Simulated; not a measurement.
# C$_{4}$H$_{6}$Al (charge +1): what the fields show

Input

```
crystal:
  periodic: [false, false, false]
  atoms:
    - {symbol: C, position_ang: [-0.121646, -0.733820, -1.773192]}
    - {symbol: C, position_ang: [0.959242, -0.075770, 1.307017]}
    - {symbol: C, position_ang: [1.281897, -0.393631, -1.270969]}
    - {symbol: C, position_ang: [1.319822, -0.196095, 0.024954]}
    - {symbol: Al, position_ang: [-0.986714, -0.638741, -0.008036]}
    - {symbol: H, position_ang: [1.092915, -0.906957, 2.016067]}
    - {symbol: H, position_ang: [-2.172576, -0.716519, 1.000573]}
    - {symbol: H, position_ang: [0.748361, 0.910277, 1.748315]}
    - {symbol: H, position_ang: [-0.478985, 0.002146, -2.514105]}
    - {symbol: H, position_ang: [2.161341, -0.322616, -1.922946]}
    - {symbol: H, position_ang: [-0.151498, -1.723583, -2.260788]}
basis:
  gaussian: {orbitals: def2-TZVPD}
total_charge: 1
output: {forces: true, orbitals: {seedname: orbitals}}
hamiltonian: {xc: pbe0}
```

Launched as:

```sh
dft run input.yaml --threads 2 --pin off --max-ram 4350MiB --events-out events.jsonl --progress --plain --runs-dir runs
```

Geometry: B3LYP-D3(BJ)/def2-SVP.

These are results of isolated molecule in a Gaussian basis; Kohn-Sham density functional theory, functional PBE0, not measurements.

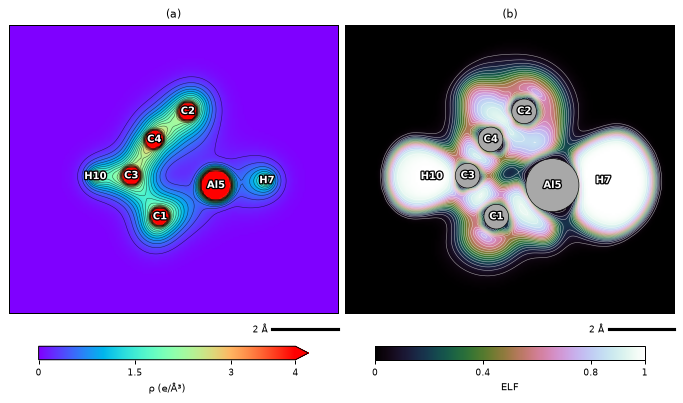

Figure 1. (a) total electron density; (b) ELF on the plane of atoms C3, C4 and Al5. Grey discs cover the atomic cores in the ELF map.

Q: Interpret the plot.

A: The plane passes through C, Al and H nuclei.
C–C (1.31 Å): ρ at the midpoint is about 2.4 e/Å³; the ELF peaks at about 0.90 between the atoms: a multiple bond.
C–Al (1.97 Å): ρ at the midpoint is about 0.72 e/Å³; the ELF peaks at about 0.95 between the atoms: a shared but strongly polarised pair.
C–H (1.10 Å): ρ is about 2 e/Å³ halfway; the ELF climbs to about 1 towards the hydrogen, as it does in any bond to H; a covalent bond by its length.
Al–H (1.56 Å): the density is about 0.6 e/Å³ at the midpoint; the ELF climbs to about 1 towards the hydrogen.

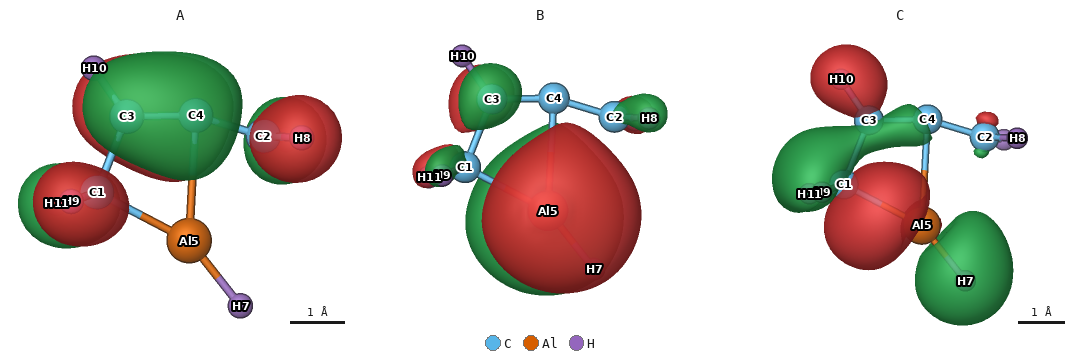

Figure 2. Three frontier orbitals at ±0.08 Å⁻³ᐟ² (green and red are the two phases), in no order.

Q: Order the three orbitals by energy and name them.

A: C is the HOMO−1 (−13.54 eV). It lies mainly on C1 (about 40 %), Al5 (about 25 %), H7 (about 15 %) and C3 (about 10 %). A is the HOMO (−12.99 eV). By Hirshfeld shares it lies mainly on C4 (about 35 %), C3 (about 30 %), C1 (about 10 %) and C2 (about 10 %); π-bonding across C4–C3. B is the LUMO (−6.51 eV). It lies mainly on Al5 (about 70 %).

Q: What is the HOMO–LUMO gap?

A: 6.48 eV between the orbital energies.

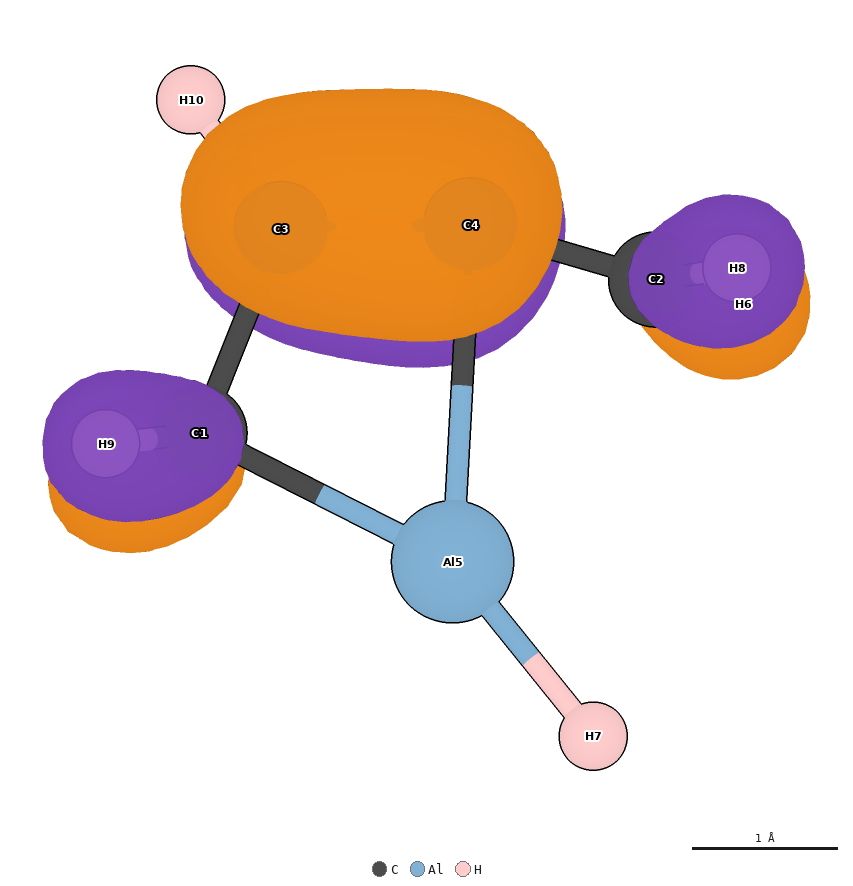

Figure 3. The HOMO at ±0.15 Å⁻³ᐟ² (orange and purple are the two phases), seen across its widest extent.

Q: Where does this orbital lie, and at what energy?

A: By Hirshfeld shares it lies mainly on C4 (about 35 %), C3 (about 30 %), C1 (about 10 %) and C2 (about 10 %); π-bonding across C4–C3. Its energy is −12.99 eV.

Timing: the run behind this (11 atoms in its input) took 23 s of wall time on 2 threads of AMD EPYC (Zen 3). The host was shared, and the program was a development build.
